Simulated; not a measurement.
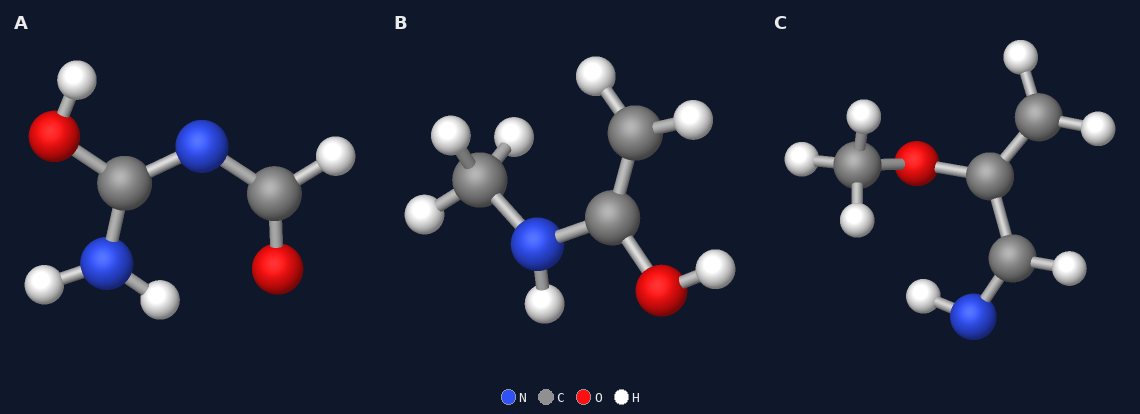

Simulated data, not a measurement (program: the program).

```xyz
10
charge 0, multiplicity 1
N    -0.7267   -1.1159   -0.0620
C     0.1677   -0.3740    0.5711
O     0.6147   -0.8998    1.7076
N     0.6428    0.7880    0.2048
C     0.1933    1.3384   -0.9569
O    -0.6271    0.8798   -1.7404
H    -1.0177   -1.9982    0.3187
H    -1.0755   -0.7227   -0.9328
H     1.2510   -0.2605    2.0562
H     0.6605    2.3138   -1.1634
```

Question: Which picture belongs to the input above?

Answer: A. The file holds C2H4N2O2, `N/C(O)=N\C=O`.

Timing: 3 timed runs behind this (inputs of 10 to 13 atoms) took 8.5 to 13 s of wall time each, on 4 threads of Arm Neoverse N1 or Arm Neoverse V1 (where recorded). Some hosts were shared with other jobs. The program was a development build.
